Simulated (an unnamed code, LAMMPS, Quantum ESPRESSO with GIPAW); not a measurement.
# Melt-quench, DFT and GIPAW on a model phosphosilicate glass

Aim: build a small model, relax it by DFT, and compute the NMR parameters of every atom, sorted by its surroundings. The system is a phosphosilicate glass of 43 atoms, P4Si3Ca10O26. Measured values for like units in real glasses exist for 29Si in Q1, 29Si in Q3 and 31P in Q0; they stand at the end.

This is a report of a sequence of runs, with most program output left out.

**1. A classical quench**

A glass has no crystal structure to start from, so one is made by melting and cooling. A pair potential does this in seconds, where DFT would need days.

3 SiO2, 2 P2O5 and 10 CaO are placed at random in a cube, melted at 2200 K and cooled at 50 K/ps under a pair potential with partial charges, then annealed from 600 K and put through a short minimisation. The parameters are a working set for making starting structures, not a validated force field for this composition.

Contents of glass.data:

```
glass

43 atoms
4 atom types

0 8.3919 xlo xhi
0 8.3919 ylo yhi
0 8.3919 zlo zhi

Masses

1 30.974 # P
2 28.085 # Si
3 40.078 # Ca
4 15.999 # O

Atoms # charge

1 1 3.0000 1.1854 4.4843 0.6107
2 1 3.0000 6.9669 7.7798 6.0840
3 1 3.0000 5.4884 0.5331 8.1154
4 1 3.0000 5.4889 2.8401 6.9119
5 2 2.4000 3.2609 2.6460 5.7993
6 2 2.4000 6.3702 0.4024 3.4903
7 2 2.4000 7.5343 5.8402 7.5613
8 3 1.2000 7.6799 8.0889 8.0072
9 3 1.2000 1.5848 2.0088 3.7280
10 3 1.2000 7.5056 3.6764 6.6128
11 3 1.2000 8.3266 2.9240 2.9274
12 3 1.2000 4.2055 2.1793 0.1494
13 3 1.2000 3.4468 8.2527 5.2357
14 3 1.2000 4.7483 5.4417 5.9049
15 3 1.2000 0.9857 2.1519 7.5106
16 3 1.2000 2.8163 5.6810 3.2916
17 3 1.2000 2.8879 6.0603 7.9111
18 4 -1.2000 3.1652 0.3152 7.4799
19 4 -1.2000 3.6924 4.6239 1.9572
20 4 -1.2000 7.5067 4.0332 1.5770
21 4 -1.2000 6.7510 7.6307 1.0669
22 4 -1.2000 5.0177 7.0741 0.9664
23 4 -1.2000 1.0264 7.6591 2.9465
24 4 -1.2000 5.7017 4.9310 3.5003
[... 16 lines left out ...]
41 4 -1.2000 1.5034 3.6850 6.1607
42 4 -1.2000 6.4201 2.2025 0.1049
43 4 -1.2000 5.0482 3.3720 5.0614
```

Contents of in.glass:

```
units metal
atom_style charge
boundary p p p
read_data glass.data
pair_style hybrid/overlay coul/dsf 0.25 8.0 pedone 5.5
pair_coeff * * coul/dsf
pair_coeff 1 1 pedone 0 1 1 20 # P-P
pair_coeff 1 2 pedone 0 1 1 20 # P-Si
pair_coeff 1 3 pedone 0 1 1 20 # P-Ca
pair_coeff 1 4 pedone 0.831326 2.585833 1.80079 1 # P-O
pair_coeff 2 2 pedone 0 1 1 20 # Si-Si
pair_coeff 2 3 pedone 0 1 1 20 # Si-Ca
pair_coeff 2 4 pedone 0.340554 2.0067 2.1 1 # Si-O
pair_coeff 3 3 pedone 0 1 1 20 # Ca-Ca
pair_coeff 3 4 pedone 0.030211 2.241334 2.923245 5 # Ca-O
pair_coeff 4 4 pedone 0.042395 1.379316 3.618701 22 # O-O
neigh_modify every 1 delay 0 check yes one 4000
minimize 1e-6 1e-6 300 3000
reset_timestep 0
timestep 0.001
velocity all create 2200 6459 mom yes rot yes
thermo_style custom step temp pe press vol density
thermo 5000
fix 1 all nvt temp 2200 2200 0.1
run 20000
unfix 1
timestep 0.002
thermo 1583
dump 1 all custom 3800 quench.dump id type xs ys zs
dump_modify 1 sort id
fix 2 all nvt temp 2200 300 0.1
run 19000
unfix 2
undump 1
thermo 2500
fix 3 all npt temp 600 300 0.1 iso 1.0 1.0 1.0
run 15000
unfix 3
fix 4 all box/relax iso 0.0
minimize 1e-10 1e-8 2000 20000
write_dump all custom final.dump id type xs ys zs modify sort id
```

Command:

```bash
$ lmp -in in.glass -log none -nocite
```

**2. Relaxing the model**

Shieldings move by ppm for hundredths of an ångström, so the atoms must first be relaxed by DFT. Cell and atoms are free.

This step: DFT, PBE, plane waves, PAW, scalar-relativistic, relaxation; PAW set soft_1 (unnamed code).

Contents of input.yaml:

```yaml
crystal:
  lattice:
    - [8.5134494565, 0.0, 0.0]
    - [0.0, 8.5134494565, 0.0]
    - [0.0, 0.0, 8.5134494565]
  atoms:
    - { symbol: P, position: [0.169132, 0.940037, 0.339663] }
    - { symbol: P, position: [0.775289, 0.81368, 0.065383] }
    - { symbol: P, position: [0.512796, 0.299639, 0.960004] }
    - { symbol: P, position: [0.058504, 0.401452, 0.844266] }
    - { symbol: Si, position: [0.471742, 0.463027, 0.401299] }
    - { symbol: Si, position: [0.744082, 0.915434, 0.553389] }
    - { symbol: Si, position: [0.818737, 0.591217, 0.358476] }
    - { symbol: Ca, position: [0.016924, 0.755881, 0.715062] }
[... 31 atom lines left out ...]
    - { symbol: O, position: [0.020528, 0.33242, 0.005647] }
    - { symbol: O, position: [0.411982, 0.288557, 0.385978] }
    - { symbol: O, position: [0.585865, 0.882071, 0.637244] }
    - { symbol: O, position: [0.135626, 0.270998, 0.747774] }
  symmetry: { detect: false }
kpoints:
  mp_grid: { grid: [2, 2, 2] }
scf:
  occupations: { method: fermi_dirac, width: 0.05 }
hamiltonian:
  xc: pbe
  pseudopotentials: { kind: paw, paw: { folder: soft_1 } }
output:
  forces: true
  stress: true
relax:
  f_tol: 0.04
  max_steps: 100
  escape_saddle: false
  cell: { stress_tol: 0.4, fix: [] }
```

Command:

```bash
$ dft run input.yaml --threads 4 --pin off --max-ram 14336MiB --backend cpu --events-out ev --progress --plain --runs-dir out
```

Run time: 5.2 min. Hardware: 4 threads of Arm Neoverse V1, shared host; peak memory 2.6 GiB.

Relaxation path:

```tsv
step	energy less that of the first step (eV)	largest force component (eV/Å)	pressure (GPa)	volume (Å³)
1	0.0000	3.1436	3.50	617.04
2	-2.3118	1.4230	4.17	597.33
3	-2.8191	0.7352	1.87	602.72
4	-3.0575	0.9439	-0.25	609.47
5	-3.1848	0.2513	-0.08	610.45
6	-3.2026	0.6020	0.12	608.49
7	-3.2470	0.1516	0.06	610.06
8	-3.2644	0.1106	-0.01	611.60
9	-3.2752	0.1281	-0.09	611.30
10	-3.2811	0.1305	-0.19	612.50
11	-3.2874	0.0298	-0.02	611.91
12*	-3.3574	0.0297	0.15	611.91
13	-3.3647	0.0848	0.04	613.45
14	-3.3626	0.1525	-0.03	613.68
15	-3.3674	0.0221	0.01	613.88
16*	-3.3719	0.0219	0.03	613.88
```

Relaxation steps marked * repeat the geometry before them on a plane-wave basis chosen anew for their cell, so energy and pressure can jump there. Relaxation step 14 was tried and not accepted.

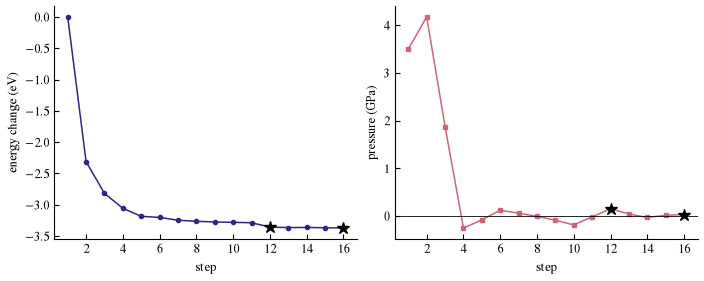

Energy and pressure along the relaxation. Stars mark steps on a basis chosen anew.

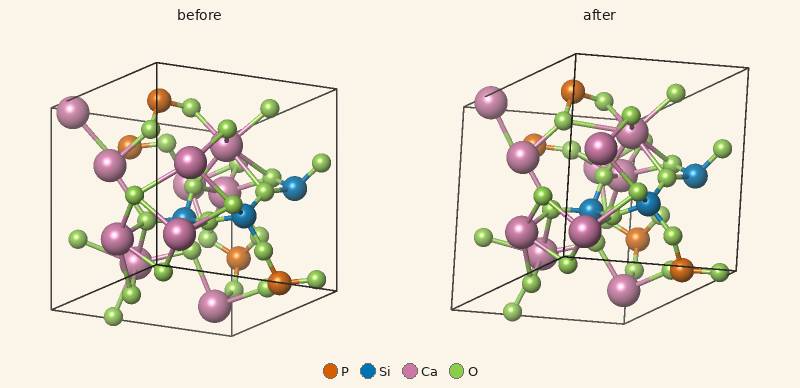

Before and after, at one scale.

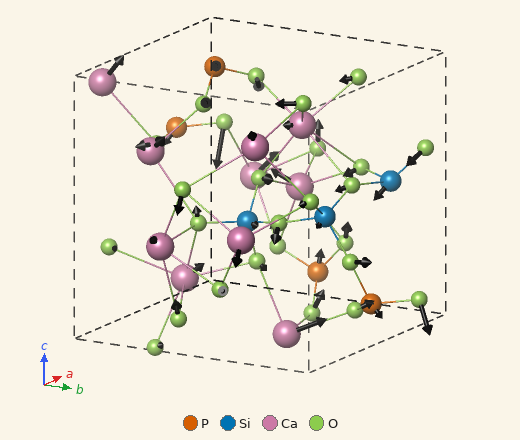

Displacements in the relaxation, exaggerated, measured against the changing cell; the longest in the cell stands for 0.65 Å.

```tsv
cell as run	before	after	change
a (Å)	8.513	8.906	+4.6 %
b (Å)	8.513	8.109	-4.8 %
c (Å)	8.513	8.565	+0.6 %
α (°)	90.00	83.97	-6.7 %
β (°)	90.00	86.54	-3.8 %
γ (°)	90.00	88.57	-1.6 %
volume (Å³/atom)	14.35	14.28	-0.5 %
```

The atoms that moved most (Å, as changes of fractional coordinates times the final cell):

```tsv
atom	dx	dy	dz	length
O18	-0.186	-0.021	-0.621	0.649
O35	0.120	0.091	-0.504	0.526
Ca17	0.395	0.318	0.136	0.525
Ca8	-0.045	0.369	0.353	0.512
Ca15	0.328	0.085	0.249	0.421
O22	-0.313	0.236	-0.085	0.401
Ca16	-0.164	-0.264	0.199	0.369
O28	0.139	-0.070	0.330	0.365
```

**3. Field gradients**

Nuclei with spin above ½ feel the field gradient, which sets the width and offset of their lines. It is a ground-state property, so one SCF run gives it.

This step: DFT, PBE, plane waves, PAW, scalar-relativistic, field gradients; PAW set soft_1, on the relaxed atoms.

Contents of input.yaml:

```yaml
crystal:
  lattice:
    - [8.90135592, 0.09943652, 0.26144457]
    - [0.09943652, 8.09618293, 0.43652989]
    - [0.26144457, 0.43652989, 8.55025625]
  atoms:
    - { symbol: P, position: [0.17443095, 0.93956255, 0.36685697] }
    - { symbol: P, position: [0.78256651, 0.82428334, 0.04846028] }
[... 35 atom lines left out ...]
    - { symbol: O, position: [0.61961592, 0.26692874, 0.08021844] }
    - { symbol: O, position: [0.84874266, 0.97334783, 0.63940447] }
    - { symbol: O, position: [0.03150414, 0.33372558, 0.00541653] }
    - { symbol: O, position: [0.41969388, 0.27845375, 0.40462292] }
    - { symbol: O, position: [0.56401576, 0.86802274, 0.63008788] }
    - { symbol: O, position: [0.12908044, 0.24131925, 0.74286902] }
  symmetry: { detect: false }
kpoints:
  mp_grid: { grid: [2, 2, 2] }
scf:
  occupations: { method: fixed }
hamiltonian:
  xc: pbe
  pseudopotentials: { kind: paw, frozen_core: stored, paw: { folder: soft_1 } }
output:
  forces: true
  stress: true
  efg: { quadrupole_moments_barn: { Ca: -0.0408, O: -0.02558 } }
  write_density: true
  write_potential: true
  elf: true
  volumetric_format: npy
```

Run time: 40 s. Hardware: 4 threads; peak memory 2.5 GiB; 2.6 min of CPU time.

The largest coupling is 7.7 MHz, on O31 (bridging P-O-Si).

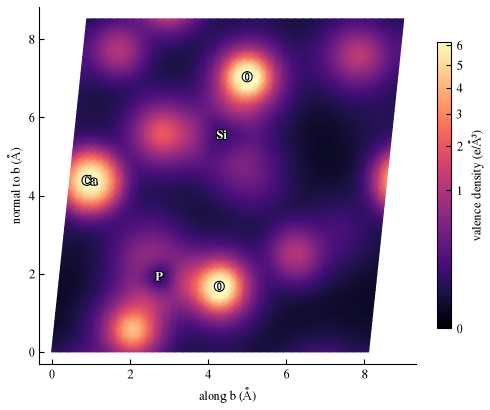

Valence density in the bc plane at fractional x = 0.485, with atoms of P and Si and Ca and O within 0.2 Å of it. It is the smooth field of the valence electrons, not physical close to the nuclei. The map starts off the cell's origin, so that atoms lie inside it. The colour scale is stretched toward low values.

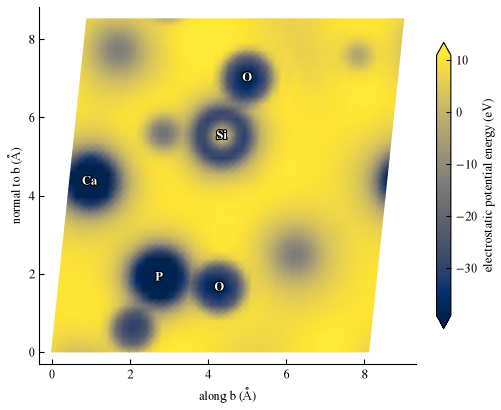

Electrostatic potential energy in the bc plane at fractional x = 0.485, with atoms of P and Si and Ca and O within 0.2 Å of it. With pseudopotentials it is smooth inside the atoms' cores, unlike the true potential. The map starts off the cell's origin, so that atoms lie inside it.

**4. The SCF step for GIPAW**

The magnetic response is built on the occupied wave functions of its own program, converged tightly since errors pass straight into the currents. One k-point at (¼, ¼, ¼) stands for the zone, which converges faster than Γ at the same cost.

A patched development version of Quantum ESPRESSO. The PAW files were made with ld1.x from the pslibrary 1.0.0 recipes, with GIPAW reconstruction switched on.

Contents of scf.in:

```
&control
  calculation = 'scf'
  prefix = 'x'
  outdir = './tmp/'
  pseudo_dir = './'
/
&system
  ibrav = 0
  nat = 43
  ntyp = 4
  ecutwfc = 50
  ecutrho = 330
  nbnd = 144
  nosym = .true.
/
&electrons
  conv_thr = 1.0d-09
  mixing_beta = 0.7
  electron_maxstep = 100
/
ATOMIC_SPECIES
  P 30.974 P.pbe-n-kjpaw_psl.1.0.0-gipaw.UPF
  Si 28.085 Si.pbe-n-kjpaw_psl.1.0.0-gipaw.UPF
  Ca 40.078 Ca.pbe-spn-kjpaw_psl.1.0.0-gipaw.UPF
  O 15.999 O.pbe-n-kjpaw_psl.1.0.0-gipaw.UPF
CELL_PARAMETERS angstrom
  8.90135592 0.09943652 0.26144457
  0.09943652 8.09618293 0.43652989
  0.26144457 0.43652989 8.55025625
ATOMIC_POSITIONS crystal
  P 0.17443095 0.93956255 0.36685697
  P 0.78256651 0.82428334 0.04846028
  P 0.49196202 0.31495985 0.96799949
  P 0.04813593 0.38972498 0.82339230
  Si 0.48505513 0.46687388 0.39328427
  Si 0.72501645 0.90357862 0.53229417
  Si 0.81691922 0.58486042 0.34837575
  Ca 0.01022372 0.79944352 0.75427931
[... 31 atom lines left out ...]
  O 0.03150414 0.33372558 0.00541653
  O 0.41969388 0.27845375 0.40462292
  O 0.56401576 0.86802274 0.63008788
  O 0.12908044 0.24131925 0.74286902
K_POINTS crystal
  1
  0.25 0.25 0.25 1
```

Command:

```bash
$ mpirun -np 4 pw.x -in scf.in > scf.out
```

**5. GIPAW: job nmr**

A weak, long-wave magnetic field induces currents, and the field that they make at each nucleus is its shielding.

Contents of nmr.in:

```
&inputgipaw
  job = 'nmr'
  prefix = 'x'
  tmp_dir = './tmp/'
  restart_mode = 'from_scratch'
  verbosity = 'low'
  q_gipaw = 0.01
  spline_ps = .true.
  conv_threshold = 1.0d-12
  use_nmr_macroscopic_shape = .false.
  pawproj(1) = .true.
  pawproj(2) = .true.
  pawproj(3) = .true.
  pawproj(4) = .true.
/
```

Command:

```bash
$ mpirun -np 4 gipaw.x -in nmr.in > nmr.out
```

This build of gipaw.x prints that it isn't audited and that its numbers are no references by themselves.

The f-sum rule, a check on cutoff and mesh, is missed by at most 0.044 electrons on its diagonal, or 0.001 an atom. Its off-diagonal terms don't vanish on a single k-point.

(Part 1 of 2 ends here.)

[Logs are printed without paths, hosts, clocks, repeated set-up lines and the standing remarks that a program may print on its own settings, such as how far it seeks lower states.]

[Hosts, paths, dates, database ids (printed as entryN), source tags and the programs' standing remarks are cut or masked in the printed files.]

[Where a shifted k mesh is named, it is that of the shielding runs; field gradients and relaxations by the unnamed code can have run on the unshifted mesh.]

[This study's Quantum ESPRESSO runs used a patched development version (8.0dev).]
